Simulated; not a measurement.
# Electronic density of states of glassy 63SiO₂-14B₂O₃-11Na₂O-11CaO (mol %)

Glassy 63SiO₂-14B₂O₃-11Na₂O-11CaO (mol %). The cell has 111 atoms. It was melted and quenched with a classical force field, then relaxed with the functional used here. Calculated with the PBEsol functional (a plane-wave cutoff of 420 eV and the Γ point alone). The curves show what each element contributes.

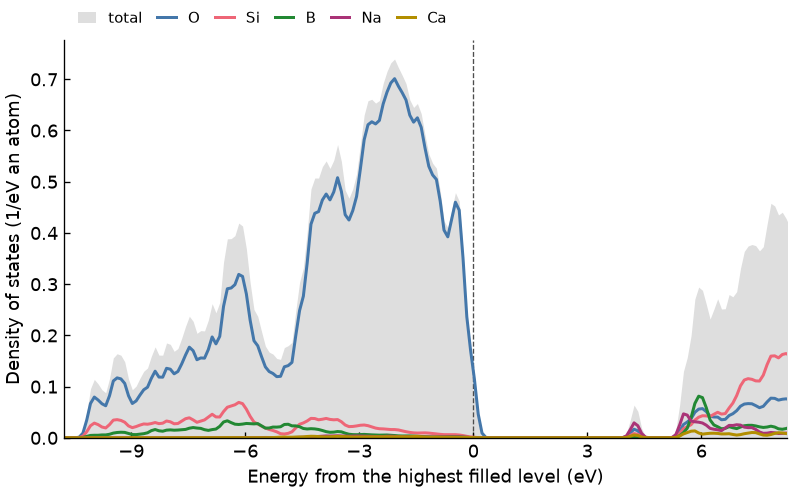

The gap between the highest filled and the lowest empty level is 4.3 eV. Only the Γ point was run; other k-points may narrow this a little. The uppermost 1.5 eV of filled states are almost all O p. The coloured curves come from projections on atomic orbitals, which miss part of the empty states. The lone peak at 4.3 eV is a single level: the Γ point catches only the bottom of that band, and more k-points would fill the empty stretch above it. Gaps from PBEsol are as a rule too small. Another cell of the same composition would give somewhat different levels, above all at the edges of the gap, where single levels can stand apart from the rest.

Cost of the run (SCF and DOS, PBEsol, Na8Ca4Si22B10O67, 111 atoms, k-mesh 1×1×1, cutoff 420 eV): 13 s of wall time on 4 threads of Intel Xeon Platinum 8559C (Emerald Rapids), shared host.
